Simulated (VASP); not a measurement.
# A VASP study of WSe2 (r2SCAN + rVV10): structure first, properties next, part 7 of 11

Aim: relax WSe2 with r2SCAN + rVV10, compute its properties on that cell and hold them against experiment. The start is a cell from a database of measured crystal structures.

VASP 6.6.1, plane waves and PAW; the level of theory is named at each step.

So far, gap on the k-mesh (eV): step 2 (relaxing cell and atoms (r2SCAN + rVV10)) 1.24; step 6 (density of states (r2SCAN + rVV10)) 1.17; step 8 (volume scan with r2SCAN + rVV10) 1.22.

The database entry behind the starting cell differs from later determinations by our own check (a about 0.2 % long), so it need not match the best structure at ambient conditions.

**9. Volume scan with r2SCAN + rVV10 (run 2)**

Level of this step: r2SCAN with rVV10; plane waves and PAW (W, Se) (VASP).

File INCAR:

```
SYSTEM = WSe2
PREC = Accurate
ENCUT = 400
EDIFF = 1E-06
NELM = 100
ISMEAR = 0
SIGMA = 0.05
LREAL = .FALSE.
ALGO = Normal
METAGGA = R2SCAN
LUSE_VDW = .TRUE.
IVDW_NL = 2
BPARAM = 11.95
CPARAM = 0.0093
LASPH = .TRUE.
NBANDS = 24
LORBIT = 11
LWAVE = .FALSE.
LCHARG = .FALSE.
KPAR = 4
ISIF = 2
```

File POSCAR:

```
WSe2
1.0
    3.2526204394      0.0000000000      0.0000000000
   -1.6263102197      2.8168519294      0.0000000000
    0.0000000000      0.0000000000     12.9813899113
W Se
2 4
Direct
    0.3333333333      0.6666666667      0.2500000000
    0.6666666667      0.3333333333      0.7500000000
    0.3333333333      0.6666666667      0.6234663120
    0.6666666667      0.3333333333      0.1234663120
    0.3333333333      0.6666666667      0.8765336880
    0.6666666667      0.3333333333      0.3765336880
```

File KPOINTS:

```
Automatic mesh
0
Gamma
9 9 2
0 0 0
```

Potentials, in the order of the species: W and Se (PBE family, release 64).

Run with:

```
mpirun -np 4 vasp_std
```

The log of the run:

```text
[... set-up lines as in an earlier step ...]
 entering main loop
       N       E                     dE             d eps       ncg     rms          rms(c)
Total rVV10 correction in eV:      0.6928570    50.8315464
Total rVV10 correction in eV:      0.6928570    50.8315464
Total rVV10 correction in eV:      0.6928570    50.8315464
Total rVV10 correction in eV:      0.6928570    50.8315464
DAV:   1     0.466369157731E+02    0.46637E+02   -0.14085E+04  1152   0.110E+03
DAV:   2    -0.154861671654E+03   -0.20150E+03   -0.19457E+03  1592   0.249E+02
DAV:   3    -0.167684059169E+03   -0.12822E+02   -0.12730E+02  1544   0.644E+01
DAV:   4    -0.167900998411E+03   -0.21694E+00   -0.21644E+00  1504   0.882E+00
DAV:   5    -0.167906601369E+03   -0.56030E-02   -0.56000E-02  1592   0.120E+00    0.314E+01
Total rVV10 correction in eV:      0.6957835    50.8315464
Total rVV10 correction in eV:      0.6957835    50.8315464
Total rVV10 correction in eV:      0.6957835    50.8315464
Total rVV10 correction in eV:      0.6957835    50.8315464
DAV:   6    -0.163180973611E+03    0.47256E+01   -0.83131E+00  1600   0.148E+01    0.140E+01
Total rVV10 correction in eV:      0.6973432    50.8315465
Total rVV10 correction in eV:      0.6973432    50.8315465
Total rVV10 correction in eV:      0.6973432    50.8315465
Total rVV10 correction in eV:      0.6973432    50.8315465
DAV:   7    -0.163079411438E+03    0.10156E+00   -0.40821E+00  1568   0.116E+01    0.894E+00
Total rVV10 correction in eV:      0.7049511    50.8315465
Total rVV10 correction in eV:      0.7049511    50.8315465
Total rVV10 correction in eV:      0.7049511    50.8315465
Total rVV10 correction in eV:      0.7049511    50.8315465
DAV:   8    -0.162924790555E+03    0.15462E+00   -0.59646E-01  1592   0.506E+00    0.954E-01
Total rVV10 correction in eV:      0.7077719    50.8315465
Total rVV10 correction in eV:      0.7077719    50.8315465
Total rVV10 correction in eV:      0.7077719    50.8315465
Total rVV10 correction in eV:      0.7077719    50.8315465
DAV:   9    -0.162923742314E+03    0.10482E-02   -0.61749E-02  1496   0.146E+00    0.882E-01
Total rVV10 correction in eV:      0.7112980    50.8315465
Total rVV10 correction in eV:      0.7112980    50.8315465
Total rVV10 correction in eV:      0.7112980    50.8315465
Total rVV10 correction in eV:      0.7112980    50.8315465
DAV:  10    -0.162925836952E+03   -0.20946E-02   -0.13345E-02  1424   0.668E-01    0.253E-01
Total rVV10 correction in eV:      0.7106567    50.8315465
Total rVV10 correction in eV:      0.7106567    50.8315465
Total rVV10 correction in eV:      0.7106567    50.8315465
Total rVV10 correction in eV:      0.7106567    50.8315465
DAV:  11    -0.162925676696E+03    0.16026E-03   -0.64552E-04  1496   0.164E-01    0.378E-01
Total rVV10 correction in eV:      0.7113442    50.8315465
Total rVV10 correction in eV:      0.7113442    50.8315465
Total rVV10 correction in eV:      0.7113442    50.8315465
Total rVV10 correction in eV:      0.7113442    50.8315465
DAV:  12    -0.162925723069E+03   -0.46373E-04   -0.23440E-04  1552   0.100E-01    0.686E-02
Total rVV10 correction in eV:      0.7112181    50.8315465
Total rVV10 correction in eV:      0.7112181    50.8315465
Total rVV10 correction in eV:      0.7112181    50.8315465
Total rVV10 correction in eV:      0.7112181    50.8315465
DAV:  13    -0.162925728271E+03   -0.52019E-05   -0.48968E-05  1528   0.428E-02    0.296E-02
Total rVV10 correction in eV:      0.7112399    50.8315465
Total rVV10 correction in eV:      0.7112399    50.8315465
Total rVV10 correction in eV:      0.7112399    50.8315465
Total rVV10 correction in eV:      0.7112399    50.8315465
DAV:  14    -0.162925728715E+03   -0.44363E-06   -0.34971E-06  1472   0.121E-02
Total rVV10 correction in eV:      0.7112344    50.8315465
Total rVV10 correction in eV:      0.7112344    50.8315465
Total rVV10 correction in eV:      0.7112344    50.8315465
Total rVV10 correction in eV:      0.7112344    50.8315465
Total rVV10 correction in eV:      0.7112527    50.8315465
Total rVV10 correction in eV:      0.7112527    50.8315465
Total rVV10 correction in eV:      0.7112527    50.8315465
Total rVV10 correction in eV:      0.7112527    50.8315465
   1 F= -.16292573E+03 E0= -.16292573E+03  d E =-.923614E-15
```

Run time: 1.7 min. Hardware: 4 MPI ranks of Intel Xeon 6975P-C (Granite Rapids), shared host; peak memory 1.8 GiB; 6.8 min of CPU time.

Parts of OUTCAR (step 9):

```text
   ENCUT  =  400.0 eV  29.40 Ry    5.42 a.u.   5.30  5.30 21.17*2*pi/ulx,y,z

   NELECT =      36.0000    total number of electrons

 E-fermi :   5.6145

 k-point     1 :       0.0000    0.0000    0.0000
  band No.  band energies     occupation
    ...
     14       3.6316      2.00000
     15       3.6316      2.00000
     16       4.0736      2.00000
     17       4.1636      2.00000
     18       5.3597      2.00000
     19       8.2481      0.00000
     20       8.2481      0.00000
     21       8.2916      0.00000
     22       8.2917      0.00000
     23       8.4044      0.00000
    ...

  Total        4.6131649      4.6131649      5.3222471      0.0000000      0.0000000      0.0000000
  in kB       62.1428206     62.1428206     71.6946936      0.0000000      0.0000000      0.0000000
  external PRESSURE =      65.3267783 kB  Pullay stress =       0.0000000 kB

 POSITION                                       TOTAL-FORCE (eV/Angst)
 -----------------------------------------------------------------------------------
     -0.00000      1.87790      3.24535        -0.000000      0.000000      0.000000
      1.62631      0.93895      9.73604         0.000000      0.000000      0.000000
     -0.00000      1.87790      8.09346        -0.000000      0.000000     -0.745958
      1.62631      0.93895      1.60276         0.000000     -0.000000     -0.745958
     -0.00000      1.87790     11.37863         0.000000      0.000000      0.745958
      1.62631      0.93895      4.88793        -0.000000      0.000000      0.745958
 -----------------------------------------------------------------------------------
    total drift:                               -0.000000      0.000000     -0.000000

  FREE ENERGIE OF THE ION-ELECTRON SYSTEM (eV)
  ---------------------------------------------------
  free  energy   TOTEN  =      -162.9257287147 eV

  energy  without entropy=     -162.9257287147  energy(sigma->0) =     -162.92572871

[... 4 parts as in an earlier step ...]

[... 12 further parts left out ...]
```

This step gave:

```
free energy (TOTEN)            : -162.9257 eV
Fermi energy                   : 5.614 eV
pressure                       : 6.533 GPa
gap on the k-mesh              : 1.230 eV
least direct gap on the k-mesh : 1.707 eV
```

Force by atom:

```csv
atom,x (eV/Å),y (eV/Å),z (eV/Å),size
W1,0.000,0.000,0.000,0.000
W2,0.000,0.000,0.000,0.000
Se3,0.000,0.000,-0.746,0.746
Se4,0.000,0.000,-0.746,0.746
Se5,0.000,0.000,0.746,0.746
Se6,0.000,0.000,0.746,0.746
```

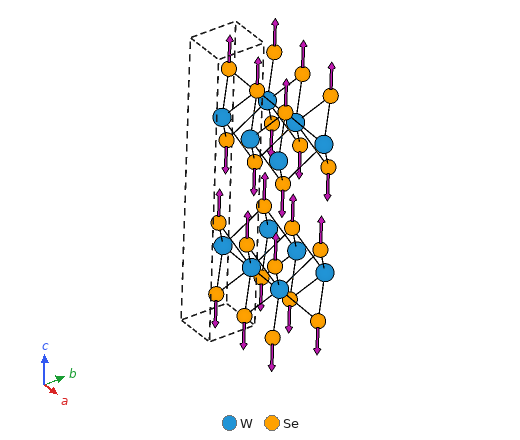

Force as arrows, the longest 0.746 eV/Å. 3×2×1 cells are drawn.

The pressure falls from 10.36 to 6.53 GPa.

**10. Volume scan with r2SCAN + rVV10 (run 3)**

INCAR is that of step 9.

Edit POSCAR of step 9 so:

```diff
@@ -2,5 +2,5 @@
 1.0
-    3.2526204394      0.0000000000      0.0000000000
-   -1.6263102197      2.8168519294      0.0000000000
-    0.0000000000      0.0000000000     12.9813899113
+    3.2750530133      0.0000000000      0.0000000000
+   -1.6375265067      2.8362791083      0.0000000000
+    0.0000000000      0.0000000000     13.0709195674
 W Se
```

KPOINTS is that of step 9.

Run with:

```
mpirun -np 4 vasp_std
```

The log of the run:

```text
[... set-up lines as in an earlier step ...]
 entering main loop
       N       E                     dE             d eps       ncg     rms          rms(c)
Total rVV10 correction in eV:      0.7078159    50.8315464
Total rVV10 correction in eV:      0.7078159    50.8315464
Total rVV10 correction in eV:      0.7078159    50.8315464
Total rVV10 correction in eV:      0.7078159    50.8315464
DAV:   1     0.460333289517E+02    0.46033E+02   -0.14021E+04  1152   0.110E+03
DAV:   2    -0.154644017568E+03   -0.20068E+03   -0.19221E+03  1584   0.250E+02
DAV:   3    -0.167869839000E+03   -0.13226E+02   -0.13132E+02  1536   0.657E+01
DAV:   4    -0.168104743073E+03   -0.23490E+00   -0.23424E+00  1536   0.914E+00
DAV:   5    -0.168110439928E+03   -0.56969E-02   -0.56924E-02  1544   0.121E+00    0.302E+01
Total rVV10 correction in eV:      0.7102937    50.8315461
Total rVV10 correction in eV:      0.7102937    50.8315461
Total rVV10 correction in eV:      0.7102937    50.8315461
Total rVV10 correction in eV:      0.7102937    50.8315461
[...]
Total rVV10 correction in eV:      0.7249691    50.8315461
DAV:  12    -0.163000820029E+03   -0.39377E-04   -0.23202E-04  1584   0.102E-01    0.612E-02
Total rVV10 correction in eV:      0.7248205    50.8315461
Total rVV10 correction in eV:      0.7248205    50.8315461
Total rVV10 correction in eV:      0.7248205    50.8315461
Total rVV10 correction in eV:      0.7248205    50.8315461
DAV:  13    -0.163000825877E+03   -0.58482E-05   -0.41695E-05  1504   0.397E-02    0.296E-02
Total rVV10 correction in eV:      0.7248413    50.8315461
Total rVV10 correction in eV:      0.7248413    50.8315461
Total rVV10 correction in eV:      0.7248413    50.8315461
Total rVV10 correction in eV:      0.7248413    50.8315461
DAV:  14    -0.163000826141E+03   -0.26385E-06   -0.33242E-06  1408   0.118E-02
Total rVV10 correction in eV:      0.7248357    50.8315461
Total rVV10 correction in eV:      0.7248357    50.8315461
Total rVV10 correction in eV:      0.7248357    50.8315461
Total rVV10 correction in eV:      0.7248357    50.8315461
Total rVV10 correction in eV:      0.7248524    50.8315461
Total rVV10 correction in eV:      0.7248524    50.8315461
Total rVV10 correction in eV:      0.7248524    50.8315461
Total rVV10 correction in eV:      0.7248524    50.8315461
   1 F= -.16300083E+03 E0= -.16300083E+03  d E =-.220649E-11
```

Run time: 1.8 min. Hardware: 4 MPI ranks; peak memory 1.8 GiB.

OUTCAR, selected parts (step 10):

```text
  Total        2.2506957      2.2506957      2.5618646     -0.0000000     -0.0000000     -0.0000000
  in kB       29.6998270     29.6998270     33.8059625     -0.0000000     -0.0000000     -0.0000000
  external PRESSURE =      31.0685389 kB  Pullay stress =       0.0000000 kB

 POSITION                                       TOTAL-FORCE (eV/Angst)
 -----------------------------------------------------------------------------------
     -0.00000      1.89085      3.26773        -0.000000     -0.000000      0.000000
      1.63753      0.94543      9.80319        -0.000000      0.000000      0.000000
     -0.00000      1.89085      8.14928        -0.000000      0.000000     -0.358011
      1.63753      0.94543      1.61382        -0.000000      0.000000     -0.358011
     -0.00000      1.89085     11.45710         0.000000     -0.000000      0.358011
      1.63753      0.94543      4.92164         0.000000      0.000000      0.358011
 -----------------------------------------------------------------------------------
    total drift:                               -0.000000      0.000000     -0.000000

  FREE ENERGIE OF THE ION-ELECTRON SYSTEM (eV)
  ---------------------------------------------------
  free  energy   TOTEN  =      -163.0008261412 eV

  energy  without entropy=     -163.0008261412  energy(sigma->0) =     -163.00082614

[... 1 part as in an earlier step ...]

[... 2 further parts left out ...]
[key lines of the parts left out:]
E-fermi :   5.3377
```

The pressure falls from 6.53 to 3.11 GPa.

The run ends at a pressure of 3.11 GPa, with forces up to 0.36 eV/Å.

**11. Volume scan with r2SCAN + rVV10 (run 4)**

INCAR is that of step 10.

Edit POSCAR of step 10 so:

```diff
@@ -2,5 +2,5 @@
 1.0
-    3.2750530133      0.0000000000      0.0000000000
-   -1.6375265067      2.8362791083      0.0000000000
-    0.0000000000      0.0000000000     13.0709195674
+    3.2971824212      0.0000000000      0.0000000000
+   -1.6485912106      2.8554437377      0.0000000000
+    0.0000000000      0.0000000000     13.1592392706
 W Se
```

KPOINTS is that of step 10.

Run with:

```
mpirun -np 4 vasp_std
```

The log of the run:

```text
[... set-up lines as in an earlier step ...]
 entering main loop
       N       E                     dE             d eps       ncg     rms          rms(c)
Total rVV10 correction in eV:      0.7225906    50.8315464
Total rVV10 correction in eV:      0.7225906    50.8315464
Total rVV10 correction in eV:      0.7225906    50.8315464
Total rVV10 correction in eV:      0.7225906    50.8315464
[... 5 cycles as in an earlier step ...]
Total rVV10 correction in eV:      0.7246450    50.8315459
Total rVV10 correction in eV:      0.7246450    50.8315459
Total rVV10 correction in eV:      0.7246450    50.8315459
Total rVV10 correction in eV:      0.7246450    50.8315459
[... 1 cycle as in an earlier step ...]
Total rVV10 correction in eV:      0.7235316    50.8315459
Total rVV10 correction in eV:      0.7235316    50.8315459
Total rVV10 correction in eV:      0.7235316    50.8315459
Total rVV10 correction in eV:      0.7235316    50.8315459
[... 1 cycle as in an earlier step ...]
Total rVV10 correction in eV:      0.7309531    50.8315459
Total rVV10 correction in eV:      0.7309531    50.8315459
[...]
Total rVV10 correction in eV:      0.7384050    50.8315459
Total rVV10 correction in eV:      0.7384050    50.8315459
Total rVV10 correction in eV:      0.7384050    50.8315459
Total rVV10 correction in eV:      0.7384050    50.8315459
[... 1 cycle as in an earlier step ...]
Total rVV10 correction in eV:      0.7382195    50.8315459
Total rVV10 correction in eV:      0.7382195    50.8315459
Total rVV10 correction in eV:      0.7382195    50.8315459
Total rVV10 correction in eV:      0.7382195    50.8315459
[... 1 cycle as in an earlier step ...]
Total rVV10 correction in eV:      0.7382351    50.8315459
Total rVV10 correction in eV:      0.7382351    50.8315459
Total rVV10 correction in eV:      0.7382351    50.8315459
Total rVV10 correction in eV:      0.7382351    50.8315459
[... 1 cycle as in an earlier step ...]
Total rVV10 correction in eV:      0.7382367    50.8315459
Total rVV10 correction in eV:      0.7382367    50.8315459
Total rVV10 correction in eV:      0.7382367    50.8315459
Total rVV10 correction in eV:      0.7382367    50.8315459
Total rVV10 correction in eV:      0.7382536    50.8315459
Total rVV10 correction in eV:      0.7382536    50.8315459
Total rVV10 correction in eV:      0.7382536    50.8315459
Total rVV10 correction in eV:      0.7382536    50.8315459
   1 F= -.16302577E+03 E0= -.16302577E+03  d E =-.395246E-13
```

Run time: 1.9 min. Hardware: 4 MPI ranks; peak memory 1.8 GiB; 7.4 min of CPU time.

Parts of OUTCAR (step 11):

```text
[... 6 parts as in an earlier step ...]

[... 1 further part left out ...]
[key lines of the parts left out:]
E-fermi :   5.1340
```

The pressure falls from 3.11 to 0.03 GPa.

The run ends at a pressure of 0.03 GPa, with forces up to 4.0e-4 eV/Å.

**12. Volume scan with r2SCAN + rVV10 (run 5)**

INCAR is that of step 11.

Edit POSCAR of step 11 so:

```diff
@@ -2,5 +2,5 @@
 1.0
-    3.2971824212      0.0000000000      0.0000000000
-   -1.6485912106      2.8554437377      0.0000000000
-    0.0000000000      0.0000000000     13.1592392706
+    3.3190187027      0.0000000000      0.0000000000
+   -1.6595093514      2.8743545122      0.0000000000
+    0.0000000000      0.0000000000     13.2463890903
 W Se
```

KPOINTS is that of step 11.

Run with:

```
mpirun -np 4 vasp_std
```

The log of the run:

```text
[... set-up lines as in an earlier step ...]
 entering main loop
       N       E                     dE             d eps       ncg     rms          rms(c)
Total rVV10 correction in eV:      0.7371799    50.8315464
Total rVV10 correction in eV:      0.7371799    50.8315464
Total rVV10 correction in eV:      0.7371799    50.8315464
Total rVV10 correction in eV:      0.7371799    50.8315464
DAV:   1     0.399215405366E+02    0.39922E+02   -0.13902E+04  1152   0.109E+03
DAV:   2    -0.156019357296E+03   -0.19594E+03   -0.18892E+03  1608   0.240E+02
DAV:   3    -0.168146764866E+03   -0.12127E+02   -0.11799E+02  1520   0.602E+01
DAV:   4    -0.168384712734E+03   -0.23795E+00   -0.23735E+00  1632   0.878E+00
DAV:   5    -0.168387918441E+03   -0.32057E-02   -0.32032E-02  1520   0.896E-01    0.279E+01
Total rVV10 correction in eV:      0.7388518    50.8315461
Total rVV10 correction in eV:      0.7388518    50.8315461
Total rVV10 correction in eV:      0.7388518    50.8315461
Total rVV10 correction in eV:      0.7388518    50.8315461
[...]
Total rVV10 correction in eV:      0.7516095    50.8315461
DAV:  12    -0.163005672933E+03   -0.38183E-05   -0.27861E-04  1656   0.113E-01    0.390E-02
Total rVV10 correction in eV:      0.7514264    50.8315461
Total rVV10 correction in eV:      0.7514264    50.8315461
Total rVV10 correction in eV:      0.7514264    50.8315461
Total rVV10 correction in eV:      0.7514264    50.8315461
DAV:  13    -0.163005677835E+03   -0.49021E-05   -0.26231E-05  1584   0.332E-02    0.304E-02
Total rVV10 correction in eV:      0.7514466    50.8315461
Total rVV10 correction in eV:      0.7514466    50.8315461
Total rVV10 correction in eV:      0.7514466    50.8315461
Total rVV10 correction in eV:      0.7514466    50.8315461
DAV:  14    -0.163005677799E+03    0.36084E-07   -0.35805E-06  1400   0.115E-02
Total rVV10 correction in eV:      0.7514485    50.8315461
Total rVV10 correction in eV:      0.7514485    50.8315461
Total rVV10 correction in eV:      0.7514485    50.8315461
Total rVV10 correction in eV:      0.7514485    50.8315461
Total rVV10 correction in eV:      0.7514603    50.8315461
Total rVV10 correction in eV:      0.7514603    50.8315461
Total rVV10 correction in eV:      0.7514603    50.8315461
Total rVV10 correction in eV:      0.7514603    50.8315461
   1 F= -.16300568E+03 E0= -.16300568E+03  d E =-.154099E-10
```

It took 90 s on 4 MPI ranks; peak memory 1.8 GiB.

From OUTCAR (step 12):

```text
  Total       -2.0037134     -2.0037134     -2.4246553      0.0000000      0.0000000      0.0000000
  in kB      -25.4037977    -25.4037977    -30.7406504      0.0000000      0.0000000      0.0000000
  external PRESSURE =     -27.1827486 kB  Pullay stress =       0.0000000 kB

 POSITION                                       TOTAL-FORCE (eV/Angst)
 -----------------------------------------------------------------------------------
     -0.00000      1.91624      3.31160        -0.000000      0.000000      0.000000
      1.65951      0.95812      9.93479         0.000000     -0.000000      0.000000
     -0.00000      1.91624      8.25868        -0.000000      0.000000      0.331071
      1.65951      0.95812      1.63548         0.000000     -0.000000      0.331071
     -0.00000      1.91624     11.61091        -0.000000     -0.000000     -0.331071
      1.65951      0.95812      4.98771         0.000000      0.000000     -0.331071
 -----------------------------------------------------------------------------------
    total drift:                               -0.000000      0.000000     -0.000000

  FREE ENERGIE OF THE ION-ELECTRON SYSTEM (eV)
  ---------------------------------------------------
  free  energy   TOTEN  =      -163.0056777988 eV

  energy  without entropy=     -163.0056777988  energy(sigma->0) =     -163.00567780

[... 1 part as in an earlier step ...]

[... 2 further parts left out ...]
[key lines of the parts left out:]
E-fermi :   4.8824
```

The pressure falls from 0.03 to -2.72 GPa.

The run ends at a pressure of -2.72 GPa, with forces up to 0.33 eV/Å.

(Continued in part 8 of 11.)

[Lines on the potential files, build, host, timing and source positions are cut from VASP's logs without a mark.]

[Logs are printed without paths, hosts, clocks, repeated set-up lines and the standing remarks that a program may print on its own settings, such as how far it seeks lower states.]

[Hosts, paths, dates, database ids (printed as entryN), source tags and the programs' standing remarks are cut or masked in the printed files.]

[A measured line is paired with the nearest computed mode of its activity, which favours agreement.]

[In band tables of VASP the shares of atoms and orbitals are scaled to a sum of 1 inside the atoms' spheres.]
